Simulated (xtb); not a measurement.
C3H6Si (charge +1): property calculation

C3H6Si, charge +1, multiplicity 2, computed with GFN1-xTB, ALPB solvent dmso (xtb 6.7.1).

The geometry is that of the parent species in another charge or spin state.

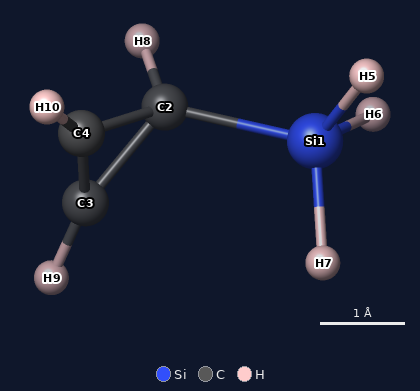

*The structure as given in the input (ball-and-stick view, seen at a tilt; atoms are numbered from 1 in the order of the input).*

Bond lengths as drawn: C–C 1.34 to 1.49 Å, C–H 1.09 to 1.12 Å, C–Si 1.86 Å and H–Si 1.46 to 1.48 Å.

### Input
```python
import subprocess
from rdkit import Chem
from rdkit.Chem import AllChem

molecule = Chem.AddHs(Chem.MolFromSmiles("[SiH3]C1C=C1"))
AllChem.EmbedMolecule(molecule, randomSeed=731)
Chem.MolToXYZFile(molecule, "conf.xyz")
run = subprocess.run(["xtb", "conf.xyz", "--norestart", "--vfukui", "--gfn1", "--chrg", "1", "--uhf", "1", "--alpb", "dmso", "--input", "xcontrol", "--parallel", "1"], capture_output=True, text=True)
print(run.stdout)
```

### File xcontrol
```
$gbsa
   gbsagrid=tight
$end
```

### File conf.xyz
```
10

Si     1.377231    0.282335   -0.309553
C     -0.257753   -0.590152   -0.138261
C     -1.150942   -0.124917    0.958445
C     -1.530878    0.154941   -0.293496
H      1.625830    0.766695   -1.660332
H      2.430495   -0.707024    0.025783
H      1.406332    1.365939    0.698432
H     -0.292733   -1.697745   -0.292160
H     -1.380490   -0.042830    2.026081
H     -2.227092    0.592759   -1.014939
```

Command:
```bash
python job.py
```

### The program's output
```
* xtb version 6.7.1
   ID    Z sym.   atoms
    1   14 Si     1
    2    6 C      2-4
    3    1 H      5-10

           -------------------------------------------------
          |                Calculation Setup                |
           -------------------------------------------------

          program call               : xtb conf.xyz --norestart --vfukui --gfn1 --chrg 1 --uhf 1 --alpb dmso --input xcontrol --parallel 1
          coordinate file            : conf.xyz
          omp threads                :                     1

########################################################################
[WARNING] Please study the warnings concerning your input carefully
-1- prog_main_parseArguments: The use of '--gfn1' is discouraged, please use '--gfn 1' next time
########################################################################

           -------------------------------------------------
          |                 G F N 1 - x T B                 |
           -------------------------------------------------

      * Hamiltonian:
        H0-scaling (s, p, d)           1.850000    2.250000    2.000000
        zeta-weighting                 0.000000
      * Dispersion:
        s8                             2.400000
        a1                             0.630000
        a2                             5.000000
        s9                             0.000000
      * Repulsion:
        kExp                           1.500000
        rExp                           1.000000
      * Coulomb:
        alpha                          2.000000
        third order                    atomic
        anisotropic                    false
      * Halogen bond correction:
        rad-scale                      1.300000
        damping                        0.440000

      * Solvation model:               ALPB
        Solvent                        dmso
        Parameter file                 internal GFN1-xTB/ALPB
        Dielectric constant                4.6680E+01
        Reference state                gsolv [1 M gas/solution]
        Free energy shift                  7.6243E-03 Eh       4.7843E+00 kcal/mol
        Temperature                        2.9815E+02 K
        Density                            1.1000E+00 kg/L
        Solvent mass                       7.8130E+01 g/mol
        Interaction kernel             P16
        Born radius scaling (c1)           1.7672E+00
        Born radii integrator          GBOBC
        Born offset                        0.0000E+00 a0       0.0000E+00 AA
        H-bond correction              true
        Ion screening                  false
        Surface tension                    1.0000E-05 Eh       1.5569E+01 dyn/cm
        Grid points                               974 per atom

          ...................................................
          :                      SETUP                      :
          :.................................................:
          :  # basis functions                  34          :
          :  # atomic orbitals                  33          :
          :  # shells                           21          :
          :  # electrons                        21          :
          :  # halogen bonds                     0          :
          :  max. iterations                   250          :
          :  Hamiltonian                  GFN1-xTB          :
          :  restarted?                      false          :
          :  GBSA solvation                   true          :
          :  PC potential                    false          :
          :  electronic temp.          300.0000000     K    :
          :  accuracy                    1.0000000          :
          :  -> integral cutoff          0.2500000E+02      :
          :  -> integral neglect         0.1000000E-07      :
          :  -> SCF convergence          0.1000000E-05 Eh   :
          :  -> wf. convergence          0.2000000E-04 e    :
          :  Broyden damping             0.4000000          :
          :  net charge                          1          :
          :  unpaired electrons                  1          :
          ...................................................

 iter      E             dE          RMSdq      gap      omega  full diag
   1    -11.0066124 -0.110066E+02  0.756E+00    3.77       0.0  T
   2    -11.0372017 -0.305892E-01  0.443E+00    3.35       1.0  T
   3    -11.0361374  0.106424E-02  0.898E-01    3.50       1.0  T
   4    -11.0405123 -0.437489E-02  0.273E-01    3.34       1.0  T
   5    -11.0407757 -0.263359E-03  0.328E-02    3.39       1.0  T
   6    -11.0407799 -0.425860E-05  0.161E-02    3.38       2.0  T
   7    -11.0407816 -0.166890E-05  0.576E-03    3.38       5.5  T
   8    -11.0407818 -0.179604E-06  0.227E-03    3.38      13.9  T
   9    -11.0407818 -0.346541E-07  0.852E-04    3.38      37.1  T
  10    -11.0407818 -0.454812E-08  0.300E-05    3.38    1055.2  T
  11    -11.0407818 -0.562927E-11  0.468E-06    3.38    6763.1  T

   *** convergence criteria satisfied after 11 iterations ***

         #    Occupation            Energy/Eh            Energy/eV
      -------------------------------------------------------------
         1        2.0000           -0.7661351             -20.8476
       ...           ...                  ...                  ...
         5        2.0000           -0.6299871             -17.1428
         6        2.0000           -0.5919013             -16.1065
         7        2.0000           -0.5571414             -15.1606
         8        2.0000           -0.5546202             -15.0920
         9        2.0000           -0.5090204             -13.8512
        10        2.0000           -0.5057135             -13.7612
        11        1.0000           -0.4801072             -13.0644 (HOMO)
        12                         -0.3557495              -9.6804 (LUMO)
        13                         -0.2520457              -6.8585
        14                         -0.2454567              -6.6792
        15                         -0.2340681              -6.3693
        16                         -0.1978635              -5.3841
       ...                                ...                  ...
        33                          1.3008374              35.3976
      -------------------------------------------------------------
                  HL-Gap            0.1243576 Eh            3.3839 eV
             Fermi-level           -0.4554121 Eh          -12.3924 eV

 SCC (total)                   0 d,  0 h,  0 min,  0.008 sec
 SCC setup                      ...        0 min,  0.000 sec (  5.302%)
 Dispersion                     ...        0 min,  0.000 sec (  0.368%)
 classical contributions        ...        0 min,  0.000 sec (  0.119%)
 integral evaluation            ...        0 min,  0.002 sec ( 22.622%)
 iterations                     ...        0 min,  0.002 sec ( 28.047%)
 molecular gradient             ...        0 min,  0.003 sec ( 41.666%)
 printout                       ...        0 min,  0.000 sec (  1.763%)

         :::::::::::::::::::::::::::::::::::::::::::::::::::::
         ::                     SUMMARY                     ::
         :::::::::::::::::::::::::::::::::::::::::::::::::::::
         :: total energy             -10.881005111948 Eh    ::
         :: total w/o Gsasa/hb       -10.876050343595 Eh    ::
         :: gradient norm              0.074269294659 Eh/a0 ::
         :: HOMO-LUMO gap              3.383943591705 eV    ::
         ::.................................................::
         :: SCC energy               -11.040781806229 Eh    ::
         :: -> electrostatic           0.112544643039 Eh    ::
         :: -> Gsolv                  -0.078640619357 Eh    ::
         ::    -> Gelec               -0.073685851005 Eh    ::
         ::    -> Gsasa               -0.010164469427 Eh    ::
         ::    -> Ghb                 -0.002414577931 Eh    ::
         ::    -> Gshift               0.007624279005 Eh    ::
         :: repulsion energy           0.162874063585 Eh    ::
         :: dispersion energy         -0.003097369304 Eh    ::
         :: halogen bond corr.         0.000000000000 Eh    ::
         :: add. restraining           0.000000000000 Eh    ::
         :: total charge               1.000000000003 e     ::
         :::::::::::::::::::::::::::::::::::::::::::::::::::::

Fukui index Calculation

Run single point for reduced species

 iter      E             dE          RMSdq      gap      omega  full diag
   1    -11.4589538 -0.114590E+02  0.137E+00    3.38       0.0  T
   2    -11.4780266 -0.190729E-01  0.904E-01    3.54       1.0  T
   3    -11.4792920 -0.126540E-02  0.632E-01    3.61       1.0  T
   4    -11.4794614 -0.169382E-03  0.136E-01    3.67       1.0  T
   5    -11.4794715 -0.100867E-04  0.414E-02    3.66       1.0  T
   6    -11.4794727 -0.120715E-05  0.681E-03    3.66       4.6  T
   7    -11.4794728 -0.593064E-07  0.112E-03    3.66      28.2  T
   8    -11.4794728 -0.273609E-08  0.493E-04    3.66      64.2  T
   9    -11.4794728 -0.635115E-09  0.545E-05    3.66     580.5  T
  10    -11.4794728 -0.796874E-11  0.162E-05    3.66    1946.1  T
     SCC iter.                  ...        0 min,  0.002 sec
     gradient                   ...        0 min,  0.003 sec

Run single point for oxidized species

 iter      E             dE          RMSdq      gap      omega  full diag
   1    -10.4954782 -0.104955E+02  0.137E+00    0.70       0.0  T
   2    -10.2950530  0.200425E+00  0.359E+00    0.09       1.0  T
   3    -10.5106841 -0.215631E+00  0.985E-01    0.39       1.0  T
   4    -10.5088562  0.182791E-02  0.103E+00    0.06       1.0  T
   5    -10.5198479 -0.109917E-01  0.477E-01    0.14       1.0  T
   6    -10.4833072  0.365407E-01  0.145E+00    0.04       1.0  T
   7    -10.5185137 -0.352065E-01  0.474E-01    0.07       1.0  T
   8    -10.5187710 -0.257307E-03  0.440E-01    0.18       1.0  T
   9    -10.5192694 -0.498340E-03  0.408E-01    0.17       1.0  T
  10    -10.5206196 -0.135022E-02  0.295E-01    0.15       1.0  T
  11    -10.5214219 -0.802290E-03  0.206E-01    0.13       1.0  T
  12    -10.5220327 -0.610790E-03  0.947E-02    0.12       1.0  T
  13    -10.5221938 -0.161161E-03  0.122E-02    0.11       2.6  T
  14    -10.5221956 -0.180045E-05  0.583E-03    0.11       5.4  T
  15    -10.5221960 -0.336688E-06  0.430E-03    0.11       7.4  T
  16    -10.5221962 -0.293038E-06  0.130E-03    0.11      24.3  T
  17    -10.5221963 -0.267886E-07  0.167E-04    0.11     189.9  T
  18    -10.5221963 -0.498305E-09  0.367E-05    0.11     861.0  T
     SCC iter.                  ...        0 min,  0.003 sec
     gradient                   ...        0 min,  0.003 sec

Fukui functions:
     #        f(+)     f(-)     f(0)
     1Si      0.186    0.164    0.175
     2C       0.078    0.074    0.076
     3C       0.116    0.078    0.097
     4C       0.122    0.085    0.103
     5H       0.062    0.120    0.091
     6H       0.059    0.127    0.093
     7H       0.047    0.084    0.066
     8H       0.143    0.113    0.128
     9H       0.094    0.077    0.086
    10H       0.093    0.078    0.085
           -------------------------------------------------
          |                Property Printout                |
           -------------------------------------------------

    * Orbital Energies and Occupations

         #    Occupation            Energy/Eh            Energy/eV
      -------------------------------------------------------------
         1        2.0000           -0.7661351             -20.8476
         2        2.0000           -0.7061523             -19.2154
         3        2.0000           -0.6757430             -18.3879
         4        2.0000           -0.6678446             -18.1730
         5        2.0000           -0.6299871             -17.1428
         6        2.0000           -0.5919013             -16.1065
         7        2.0000           -0.5571414             -15.1606
         8        2.0000           -0.5546202             -15.0920
         9        2.0000           -0.5090204             -13.8512
        10        2.0000           -0.5057135             -13.7612
        11        1.0000           -0.4801072             -13.0644 (HOMO)
        12                         -0.3557495              -9.6804 (LUMO)
        13                         -0.2520457              -6.8585
        14                         -0.2454567              -6.6792
        15                         -0.2340681              -6.3693
        16                         -0.1978635              -5.3841
        17                         -0.1690825              -4.6010
        18                         -0.1519710              -4.1353
        19                         -0.1420647              -3.8658
        20                         -0.1142703              -3.1095
        21                         -0.0954886              -2.5984
        22                         -0.0861828              -2.3452
       ...                                ...                  ...
        33                          1.3008374              35.3976
      -------------------------------------------------------------
                  HL-Gap            0.1243576 Eh            3.3839 eV
             Fermi-level           -0.4554121 Eh          -12.3924 eV

  Mulliken/CM5 charges         n(s)   n(p)   n(d)
     1Si    0.40342  0.10901   1.361  1.675  0.561
     2C    -0.01852 -0.03167   1.093  2.926  0.000
     3C     0.09419  0.04434   1.113  2.793  0.000
     4C     0.09475  0.04479   1.111  2.794  0.000
     5H    -0.00716  0.07911   1.007  0.000  0.000
     6H    -0.02090  0.05993   1.021  0.000  0.000
     7H    -0.02909  0.05291   1.029  0.000  0.000
     8H     0.16718  0.22287   0.833  0.000  0.000
     9H     0.15854  0.20978   0.841  0.000  0.000
    10H     0.15759  0.20892   0.842  0.000  0.000

Wiberg/Mayer (AO) data.
largest (>0.10) Wiberg bond orders for each atom

 ---------------------------------------------------------------------------
     #   Z sym  total        # sym  WBO       # sym  WBO       # sym  WBO
 ---------------------------------------------------------------------------
     1  14 Si   3.777 --     7 H    0.916     6 H    0.904     5 H    0.902
                             2 C    0.784     3 C    0.113     4 C    0.100
     2   6 C    3.825 --     4 C    1.065     3 C    1.056     8 H    0.859
                             1 Si   0.784
     3   6 C    3.825 --     4 C    1.658     2 C    1.056     9 H    0.945
                             1 Si   0.113
     4   6 C    3.825 --     3 C    1.658     2 C    1.065    10 H    0.946
                             1 Si   0.100
     5   1 H    0.993 --     1 Si   0.902
     6   1 H    0.991 --     1 Si   0.904
     7   1 H    0.991 --     1 Si   0.916
     8   1 H    0.968 --     2 C    0.859
     9   1 H    0.972 --     3 C    0.945
    10   1 H    0.972 --     4 C    0.946
 ---------------------------------------------------------------------------

Topologies differ in total number of bonds
Writing topology from bond orders to xtbtopo.mol

 dipole moment from electron density (au)
     X       Y       Z
  -1.2135  -0.3001   0.0669  total (Debye):    3.182

           -------------------------------------------------
          | TOTAL ENERGY              -10.881005111948 Eh   |
          | GRADIENT NORM               0.074269294659 Eh/α |
          | HOMO-LUMO GAP               3.383943591705 eV   |
           -------------------------------------------------

------------------------------------------------------------------------
------------------------------------------------------------------------
 total:
 *  cpu-time:     0 d,  0 h,  0 min,  0.030 sec
 * ratio c/w:     1.000 speedup
 SCF:
 *  cpu-time:     0 d,  0 h,  0 min,  0.008 sec
 * ratio c/w:     1.000 speedup
```

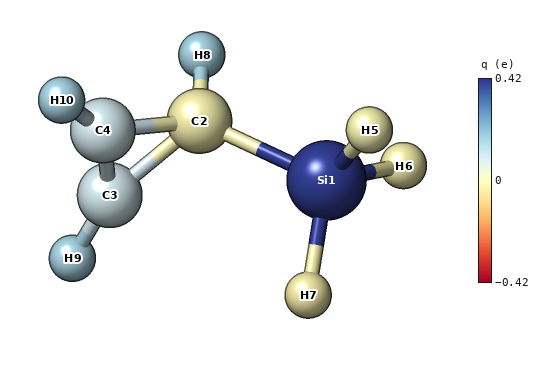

*Mulliken charges, as the colour of each atom (ball-and-stick view, seen at a tilt; atoms are numbered from 1 in the order of the input).*

By element: Si +0.40, C −0.02 to +0.09 and H −0.03 to +0.17 e.

### Summary

```json
{"quantity": "outcome", "value": "converged"}
{"quantity": "electrons treated", "value": "21"}
{"quantity": "total energy", "value": "−10.881005 hartree"}
{"quantity": "dispersion energy", "value": "−0.003097 hartree"}
{"quantity": "solvation energy", "value": "−0.078641 hartree"}
{"quantity": "basis functions", "value": "34"}
{"quantity": "hardware", "value": "1 thread of Intel Xeon @ 2.90GHz (Ice Lake), 64 GiB of memory available, shared host"}
{"quantity": "peak memory", "value": "0.08 GiB"}
```

### Remarks

Settings chosen away from the usual ones: method = gfn1-xtb; task = vfukui; x = {"surface_grid": "tight"}; partner = cation; sm = ALPB; solvent = dmso.
